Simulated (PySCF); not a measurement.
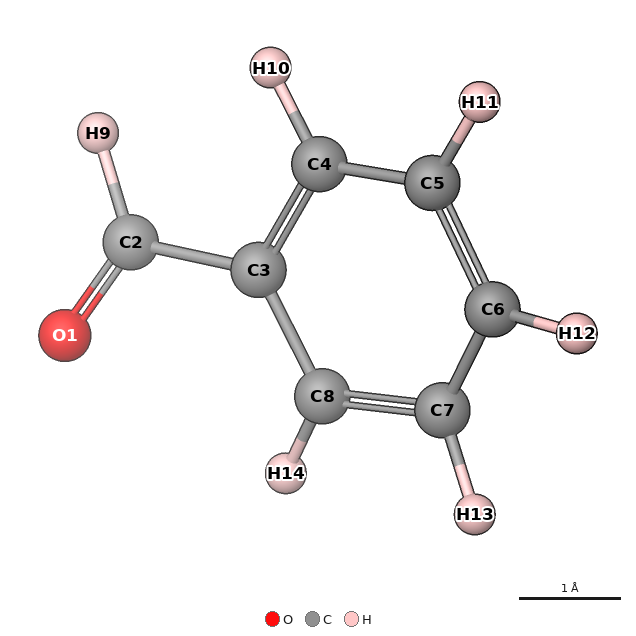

Orthographic view. Depth is shown by fading: the farther an atom, the more it takes the colour of the background. Geometry: a frame of a GFN2-xTB molecular-dynamics simulation, not a minimum.

Write a MOL file (V2000) with the atoms in numerical order, bonds sorted by atom number with the orders drawn, and coordinates in the frame of the picture: x right, y up, z towards the viewer, origin at the mean position.

```
C7H6O
                    3D

 14 14  0  0  0  0  0  0  0  0999 V2000
   -2.6600   -0.5400   -1.6600 O   0  0  0  0  0  0  0  0  0  0  0  0
   -2.0000    0.3900   -1.2400 C   0  0  0  0  0  0  0  0  0  0  0  0
   -0.7300    0.1100   -0.4900 C   0  0  0  0  0  0  0  0  0  0  0  0
   -0.1300    1.1600    0.2200 C   0  0  0  0  0  0  0  0  0  0  0  0
    1.0000    0.9800    1.0200 C   0  0  0  0  0  0  0  0  0  0  0  0
    1.6000   -0.2800    1.0600 C   0  0  0  0  0  0  0  0  0  0  0  0
    1.1000   -1.2900    0.2800 C   0  0  0  0  0  0  0  0  0  0  0  0
   -0.1000   -1.1500   -0.4900 C   0  0  0  0  0  0  0  0  0  0  0  0
   -2.3300    1.4700   -1.4000 H   0  0  0  0  0  0  0  0  0  0  0  0
   -0.6100    2.1300    0.1500 H   0  0  0  0  0  0  0  0  0  0  0  0
    1.4700    1.7800    1.5500 H   0  0  0  0  0  0  0  0  0  0  0  0
    2.4400   -0.5200    1.7200 H   0  0  0  0  0  0  0  0  0  0  0  0
    1.4200   -2.3200    0.4200 H   0  0  0  0  0  0  0  0  0  0  0  0
   -0.4600   -1.9100   -1.1500 H   0  0  0  0  0  0  0  0  0  0  0  0
  1  2  2  0
  2  3  1  0
  2  9  1  0
  3  4  2  0
  3  8  1  0
  4  5  1  0
  4 10  1  0
  5  6  2  0
  5 11  1  0
  6  7  1  0
  6 12  1  0
  7  8  2  0
  7 13  1  0
  8 14  1  0
M  END
```

Run time: the PBE0/pcSseg-1 NMR shielding run behind this (14 atoms in its input) took 25 s on one thread of Arm Neoverse V1, with a peak memory of 0.73 GiB. The host was shared, so the time is rough.
